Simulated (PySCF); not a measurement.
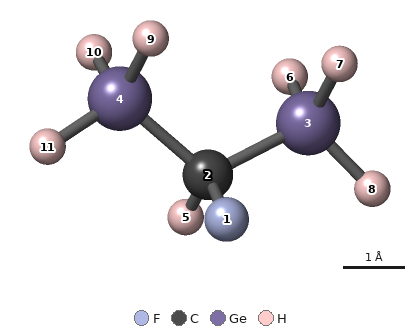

The input geometry (ball-and-stick view, seen at a tilt; atoms are numbered from 1 in the order of the input). Sticks mark near contacts.

Core-level calculation, with input and output: CH₇FGe₂

- system: CH₇FGe₂, SMILES F[CH]([GeH3])[GeH3]
- method: delta-SCF UKS SCAN, def2-TZVP on the ionised atom, pcseg-1 elsewhere, spin-free X2C (PySCF 2.14.0)

Figures and captions count atoms from 1; the log counts them from 0 in places.

Input
```
{"job": {"kind": "xps", "basis": "def2-TZVP"}, "charge": 0, "multiplicity": 1}
F     -0.105423    -1.902954     0.397285
C     -0.104419    -0.713749    -0.327012
Ge     1.678297     0.114910    -0.151497
Ge    -1.600453     0.400201     0.320088
H     -0.279298    -0.956858    -1.390289
H      1.723789     1.399952    -1.000002
H      1.928402     0.459048     1.326131
H      2.748417    -0.875355    -0.641034
H     -1.355002     0.764280     1.793774
H     -1.681289     1.684176    -0.527384
H     -2.911085    -0.394464     0.193338
```

The first line tells a small driver script what to run in PySCF; the rest is the geometry in Å.

Hardware: 1 CPU thread, shared host.

Run as:
```bash
OMP_NUM_THREADS=1 python <driver script> task.json out
```

The program's output
```
ground state, core basis on atom 0 (F), 134 functions
  cycle   1  E = -4330.08270451  |g| = 5.22e-01
  cycle   2  E = -4329.97774826  |g| = 9.81e-01
  cycle   3  E = -4330.12468902  |g| = 7.82e-02
  cycle   4  E = -4330.12566894  |g| = 3.00e-02
  cycle   5  E = -4330.12587080  |g| = 1.21e-02
  cycle   6  E = -4330.12590811  |g| = 2.29e-03
  cycle   7  E = -4330.12590757  |g| = 4.72e-04
  E(ground) = -4330.38736138 Eh
hole in F 1s of atom 0
  cycle   1  E = -4303.77846500  |g| = 2.46e+00
  cycle   2  E = -4303.34627111  |g| = 2.04e+00
  cycle   3  E = -4304.42066548  |g| = 6.37e-01
  cycle   4  E = -4304.57625547  |g| = 3.81e-01
  cycle   5  E = -4304.65382259  |g| = 7.11e-02
  cycle   6  E = -4304.65597887  |g| = 1.89e-02
  cycle   7  E = -4304.65624648  |g| = 2.22e-03
  cycle   8  E = -4304.65624737  |g| = 6.65e-04
  cycle   9  E = -4304.65624693  |g| = 2.25e-04
  E(ion) = -4304.92382940 Eh   <S^2> = 0.7567   hole on atom = 1.000   binding energy = 692.898 eV
ground state, core basis on atom 1 (C), 134 functions
  cycle   1  E = -4330.08987194  |g| = 7.52e-02
  cycle   2  E = -4330.08775360  |g| = 1.36e-01
  cycle   3  E = -4330.09073148  |g| = 6.28e-03
  cycle   4  E = -4330.09073436  |g| = 2.59e-03
  cycle   5  E = -4330.09073698  |g| = 7.53e-04
  cycle   6  E = -4330.09074108  |g| = 1.03e-04
  E(ground) = -4330.35013217 Eh
hole in C 1s of atom 1
  cycle   1  E = -4318.76256340  |g| = 1.47e+00
  cycle   2  E = -4316.28034994  |g| = 2.36e+00
  cycle   3  E = -4319.09644774  |g| = 7.02e-01
  cycle   4  E = -4319.26811622  |g| = 4.44e-01
  cycle   5  E = -4319.32798135  |g| = 1.40e-01
  cycle   6  E = -4319.33541975  |g| = 1.06e-02
  cycle   7  E = -4319.33550154  |g| = 4.69e-03
  cycle   8  E = -4319.33552747  |g| = 2.30e-03
  cycle   9  E = -4319.33553395  |g| = 9.43e-04
  cycle  10  E = -4319.33553508  |g| = 3.22e-04
  E(ion) = -4319.59533124 Eh   <S^2> = 0.7747   hole on atom = 1.000   binding energy = 292.653 eV
```

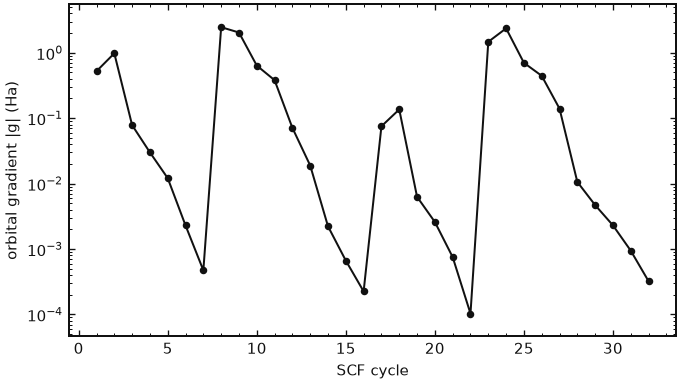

Convergence of the self-consistent field: orbital gradient |g| against the SCF cycle. All cycles printed in the log are drawn one after another.

Summary

| quantity | value |
| --- | --- |
| outcome | converged |
| wall time | 10 s |
| peak memory | 0.5 GiB |

Hardware used: one thread of Arm Neoverse V1. The machine was shared with other jobs.
